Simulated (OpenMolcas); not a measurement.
# SiH (SMILES [SiH]): a chain of runs

Wanted: a series of 9 runs (ROHF/6-311G, CASSCF(5,5)/6-311G, CASPT2(5,5)/6-311G, CASPT2[IPEA 0](5,5)/6-311G, SC-NEVPT2(5,5)/6-311G, PC-NEVPT2(5,5)/6-311G, MC-PDFT[tPBE](5,5)/6-311G, MRCI(5,5)/6-311G, and more) of SiH. 

Program for the calculation: OpenMolcas 26.06.

## 1. The structure to begin with

SiH has 2 atoms, charge 0, and is taken as a doublet. As SMILES, `[SiH]`. The Si1–H2 distance was set to 2.681 Å, away from the relaxed value.

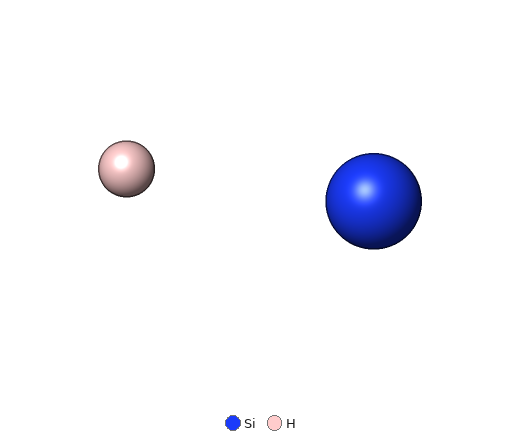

Viewed from a chosen angle; silicon blue, hydrogen pink.

## 2. A single-point energy at ROHF/6-311G (run 1)

The input, struct.xyz:

```xyz
2

Si     0.000000     0.000000    -1.156360
H      0.000000     0.000000     1.524140
```

The input, step1.inp:

```
* HSi Hartree-Fock
&GATEWAY
BasLib=$CurrDir
Coord=struct.xyz
Basis=6-311G
Group=NoSym
&SEWARD
&SCF
UHF
Spin=2
PrOrbitals=1 1
&RASSCF
FileOrb=$Project.UnaOrb
Spin=2
Nactel=1 0 0
Inactive=7
Ras2=1
OutOrbitals=Canonical
OrbListing=Nothing
```

The basis set 6-311G is read from a file made from the Basis Set Exchange's data (not shown).

Run with:

```console
$ export MOLCAS_MEM=1860
$ pymolcas step1.inp > step1.log
```

The program printed:

```text
--- Start Module: gateway ---
[...]
--- Stop Module: gateway /rc=_RC_ALL_IS_WELL_ ---
[...]
      Basis functions           24
[...]
--- Start Module: scf ---
[...]
       Convergence after  16 Iterations
[...]
::    Total SCF energy                               -289.3147273708
[...]
      Total spin, S                                     0.5039432086
[...]
--- Stop Module: scf /rc=_RC_ALL_IS_WELL_ ---
--- Start Module: rasscf ---
[...]
      Number of active orbitals                  1
[...]
      Spin quantum number                      0.5
[...]
      Active orbitals                            1
[...]
      Number of CSFs                             1
[...]
      Number of root(s) required                 1
[...]
      Convergence after  7 iterations
[...]
      printout of CI-coefficients larger than  0.05 for root  1
      energy=    -289.314812
      conf/sym  1     Coeff  Weight
             1  u   1.00000 1.00000
      Natural orbitals and occupation numbers for root  1
      sym 1:   1.000000
      ************************************************************************************************************************
      *                                                    Final results                                                     *
[...]
::    RASSCF root number  1 Total energy:   -289.31481162
[...]
      Total electronic charge=   15.000000
      Total            charge=   -0.000000
[...]
      Dipole Moment (debye):
      Origin of the operator (angstrom)=    0.0000    0.0000   -1.0632
                   X= -1.5209E-08               Y=  2.8223E-08               Z= -3.8251E+00           Total=  3.8251E+00
      Quadrupole Moment (debye*angstrom):
[...]
--- Stop Module: rasscf /rc=_RC_ALL_IS_WELL_ ---
[...]
```

It took 1.7 s on 1 thread of Intel Xeon 6975P-C (Granite Rapids), shared host; peak memory 0.37 GiB.

## 3. A single-point energy at CASSCF(5,5)/6-311G (run 2)

struct.xyz is that of step 2.

The input, step2.inp:

```
>>> EXPORT MOLCAS_PRINT=2

&GATEWAY
 BasLib=$CurrDir
 Coord=struct.xyz
 Basis=6-311G
 Group=NoSym

&SEWARD

&RASSCF
 FileOrb=$CurrDir/step1.RasOrb
 Spin=2
 Nactel=5 0 0
 Inactive=5
 Ras2=5
 OrbListing=Nothing
 OrbAppear=Compact
```

The basis set 6-311G is read from a file made from the Basis Set Exchange's data (not shown).

Run with:

```console
$ export MOLCAS_MEM=1860
$ pymolcas step2.inp > step2.log
```

The program printed:

```text
--- Start Module: gateway ---
[...]
--- Stop Module: gateway /rc=_RC_ALL_IS_WELL_ ---
--- Start Module: seward ---
[...]
      Basis functions           24
--- Stop Module: seward /rc=_RC_ALL_IS_WELL_ ---
--- Start Module: rasscf ---
[...]
      Number of active orbitals                  5
[...]
      Spin quantum number                      0.5
[...]
      Active orbitals                            5
[...]
      Number of CSFs                            75
[...]
      Number of root(s) required                 1
[...]
      Convergence after 10 iterations
[...]
      printout of CI-coefficients larger than  0.05 for root  1
      energy=    -289.382474
      conf/sym  11111     Coeff  Weight
             1  22u00  -0.90047 0.81084
             7  2ud0u   0.16256 0.02642
            17  2uu0d   0.09372 0.00878
            33  20u02  -0.36522 0.13338
            38  02u20  -0.12513 0.01566
            75  00u22  -0.05104 0.00261
      Natural orbitals and occupation numbers for root  1
      sym 1:   1.959822   1.691422   1.000000   0.039066   0.309690
      ************************************************************************************************************************
      *                                                    Final results                                                     *
[...]
::    RASSCF root number  1 Total energy:   -289.38247380
[...]
      Total electronic charge=   15.000000
      Total            charge=   -0.000000
[...]
      Dipole Moment (debye):
      Origin of the operator (angstrom)=    0.0000    0.0000   -1.0632
                   X= -3.4007E-12               Y=  1.3612E-12               Z= -1.3325E+00           Total=  1.3325E+00
      Quadrupole Moment (debye*angstrom):
[...]
--- Stop Module: rasscf /rc=_RC_ALL_IS_WELL_ ---
[...]
```

Run time: 1.4 s. Hardware: 1 thread of Intel Xeon 6975P-C (Granite Rapids), shared host; peak memory 0.37 GiB.

Runs 3 to 6 aren't shown in full; the table further down has their settings and results.

## 4. A single-point energy at MC-PDFT[tPBE](5,5)/6-311G (run 7)

struct.xyz is that of step 3.

The input, step7.input:

```
>>> EXPORT MOLCAS_PRINT=2
&GATEWAY
BasLib
$CurrDir
Coord
struct.xyz
Basis
6-311G
Group
NoSym
&SEWARD
&RASSCF
FileOrb
$CurrDir/step2.RasOrb
Spin
2
Nactel
5 0 0
Inactive
5
Ras2
5
OrbListing
Nothing
OrbAppear
Compact
&MCPDFT
KSDFT
T:PBE
```

The basis set 6-311G is read from a file made from the Basis Set Exchange's data (not shown).

Run with:

```console
$ export MOLCAS_MEM=1860
$ pymolcas step7.input > step7.log
```

The program printed:

```text
--- Start Module: gateway ---
[...]
--- Stop Module: gateway /rc=_RC_ALL_IS_WELL_ ---
[...]
      Basis functions           24
[...]
--- Start Module: rasscf ---
[...]
      Number of active orbitals                  5
[...]
      Spin quantum number                      0.5
[...]
      Active orbitals                            5
[...]
      Number of CSFs                            75
[...]
      Number of root(s) required                 1
[...]
      Convergence after  4 iterations
[...]
      printout of CI-coefficients larger than  0.05 for root  1
      energy=    -289.382474
      conf/sym  11111     Coeff  Weight
             1  22u00  -0.90047 0.81084
             7  2ud0u   0.16256 0.02642
            17  2uu0d   0.09372 0.00878
            33  20u02  -0.36522 0.13338
            38  02u20  -0.12513 0.01566
            75  00u22  -0.05104 0.00261
      Natural orbitals and occupation numbers for root  1
      sym 1:   1.959822   1.691421   1.000000   0.039066   0.309691
      ************************************************************************************************************************
      *                                                    Final results                                                     *
[...]
::    RASSCF root number  1 Total energy:   -289.38247380
[...]
      Total electronic charge=   15.000000
      Total            charge=   -0.000000
[...]
      Dipole Moment (debye):
      Origin of the operator (angstrom)=    0.0000    0.0000   -1.0632
                   X=  8.3691E-13               Y= -2.3919E-13               Z= -1.3325E+00           Total=  1.3325E+00
      Quadrupole Moment (debye*angstrom):
[...]
--- Stop Module: rasscf /rc=_RC_ALL_IS_WELL_ ---
--- Start Module: mcpdft ---
[...]
 ###    WARNING: Deprecation warning: KSDF should be replaced                ###
 ###    with FUNC keyword                                                    ###
 ###############################################################################
[...]
::    MCPDFT root number  1 Total energy:   -289.74291643
--- Stop Module: mcpdft /rc=_RC_ALL_IS_WELL_ ---
[...]
```

Wall time 1.4 s (1 thread of Intel Xeon 6975P-C (Granite Rapids), shared host); peak memory 0.37 GiB.

Run 8 isn't shown in full; the table further down has it.

## 5. A single-point energy at MRACPF(5,5)/6-311G (run 9)

struct.xyz is that of step 4.

The input, step9.inp:

```
* HSi MR-ACPF
>>> EXPORT MOLCAS_PRINT=2

&GATEWAY
 BASLIB
 $CurrDir
 COORD
 struct.xyz
 BASIS
 6-311G
 GROUP
 NoSym

&SEWARD

&RASSCF
 FILEORB
 $CurrDir/step2.RasOrb
 SPIN
 2
 NACTEL
 5 0 0
 INACTIVE
 5
 RAS2
 5
 ORBLISTING
 Nothing
 ORBAPPEAR
 Compact

&MOTRA
 LUMORB
 FROZEN
 5

&GUGA
 ELECTRONS
 5
 SPIN
 2
 INACTIVE
 0
 ACTIVE
 5
 CIALL
 1

&MRCI
 ACPF
```

The basis set 6-311G is read from a file made from the Basis Set Exchange's data (not shown).

Run with:

```console
$ export MOLCAS_MEM=1860
$ pymolcas step9.inp > step9.log
```

The program printed:

```text
--- Start Module: gateway ---
[...]
--- Stop Module: gateway /rc=_RC_ALL_IS_WELL_ ---
[...]
      Basis functions           24
[...]
      Number of active orbitals                  5
[...]
      Spin quantum number                      0.5
[...]
      Active orbitals                            5
[...]
      Number of CSFs                            75
[...]
      Number of root(s) required                 1
[...]
      Convergence after  4 iterations
[...]
      printout of CI-coefficients larger than  0.05 for root  1
      energy=    -289.382474
      conf/sym  11111     Coeff  Weight
             1  22u00  -0.90047 0.81084
             7  2ud0u   0.16256 0.02642
            17  2uu0d   0.09372 0.00878
            33  20u02  -0.36522 0.13338
            38  02u20  -0.12513 0.01566
            75  00u22  -0.05104 0.00261
      Natural orbitals and occupation numbers for root  1
      sym 1:   1.959822   1.691421   1.000000   0.039066   0.309691
      ************************************************************************************************************************
      *                                                    Final results                                                     *
[...]
::    RASSCF root number  1 Total energy:   -289.38247380
[...]
      Dipole Moment (debye):
      Origin of the operator (angstrom)=    0.0000    0.0000   -1.0632
                   X=  8.3691E-13               Y= -2.3919E-13               Z= -1.3325E+00           Total=  1.3325E+00
      Quadrupole Moment (debye*angstrom):
[...]
      *** WARNING: Default frozen orbitals is overwritten by user input.
      *** Default values:   2
[...]
--- Start Module: guga ---
[...]
--- Stop Module: guga /rc=_RC_ALL_IS_WELL_ ---
--- Start Module: mrci ---
[...]
       USE THE DEFAULT ACPF G-VALUE GFAC=  0.40000000000000002
[...]
    MR ACPF CALCULATION.
[...]
            REFERENCE CI ENERGY:  -289.38247380
[...]
        ACPF CORRELATION ENERGY:    -0.01501506
                    ACPF ENERGY:  -289.39748886
[...]
      Total electronic charge=   15.000000
      Total            charge=   -0.000000
[...]
  ACPF State   1     Total energy:   -289.39748886
[...]
--- Stop Module: mrci /rc=_RC_ALL_IS_WELL_ ---
[...]
```

Run time: 1.4 s. Hardware: 1 thread of Intel Xeon 6975P-C (Granite Rapids), shared host; peak memory 0.37 GiB.

## 6. The series

```csv
run,level,active rule,inactive,energy (Eh),dipole moment (D) of the reference,wall time
1,ROHF/6-311G,–,–,-289.314812,3.83,1.7 s
2,"CASSCF(5,5)/6-311G",full valence,5,-289.382474,1.33,1.4 s
3,"CASPT2(5,5)/6-311G",full valence,5,-289.393604,1.33,1.4 s
4,"CASPT2[IPEA 0](5,5)/6-311G",full valence,5,-289.394587,1.33,1.2 s
5,"SC-NEVPT2(5,5)/6-311G",full valence,5,-289.392395,1.33,1.2 s
6,"PC-NEVPT2(5,5)/6-311G",full valence,5,-289.392539,1.33,1.2 s
7,"MC-PDFT[tPBE](5,5)/6-311G",full valence,5,-289.742916,1.33,1.4 s
8,"MRCI(5,5)/6-311G",full valence,5,-289.397370,1.33,1.3 s
9,"MRACPF(5,5)/6-311G",full valence,5,-289.397489,1.33,1.4 s
```

## 7. What came out

| quantity | value |
| --- | --- |
| run 9, MRACPF(5,5)/6-311G: total energy | -289.39749 Eh |
| run 9, MRACPF(5,5)/6-311G: dipole moment (CASSCF density) | 1.33 D |

Below the ROHF energy at the same shape and in the same basis (6-311G): CASSCF(5,5) -67.7 mEh; CASPT2(5,5) -78.8 mEh; CASPT2[IPEA 0](5,5) -79.8 mEh; SC-NEVPT2(5,5) -77.6 mEh; PC-NEVPT2(5,5) -77.7 mEh; MRCI(5,5) -82.6 mEh. Active-space methods hold only the correlation inside their space unless a perturbation or CI step follows. All runs together took 12 s, the longest 1.7 s.
